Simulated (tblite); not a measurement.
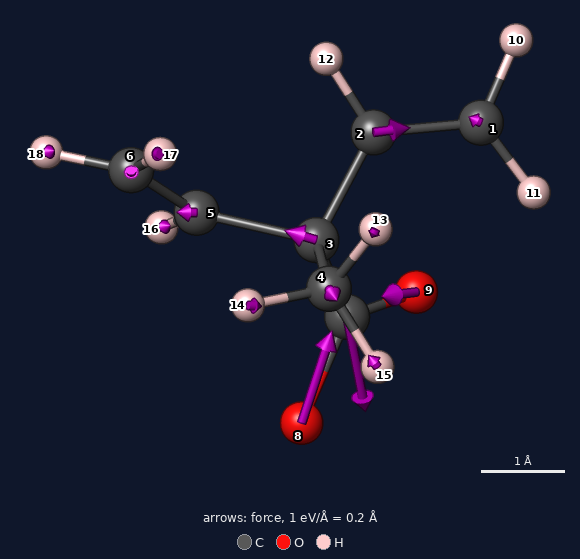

Starting geometry of C₇H₉O₂ (multiplicity 2) with the computed forces as purple arrows. Style: ball-and-stick. Shown at a tilt.

The calculation used tblite 0.8.0, GFN2-xTB geometry optimisation, gas phase. 

### Is this structure relaxed? If not, where do the atoms go?

It isn't relaxed: the largest force vector, on a C atom, is 7.33 eV/Å. The final displacements have little in common with the starting forces (cosine between the two patterns 0.24). An H atom moves most after the best rigid fit: 1.77 Å. Largest moves by element: H 1.77 Å, O 1.75 Å, C 1.10 Å. Among the contacts that change: C–C 1.481 → 3.102 Å, C–O 1.405 → 1.144 Å, C–O 1.271 → 1.143 Å, C–C 1.517 → 1.416 Å. Bonds break, among them: C–C (1.48 → 3.10 Å). Bond angles that change, for instance: O–C–O 115.5° → 178.5°, C–C–C 104.2° → 118.4°, C–C–C 110.3° → 121.8°. The energy falls by 317.5 kJ/mol in 232 geometry steps. The run took 1.3 s on 1 thread of Arm Neoverse V2, with other jobs on the host.
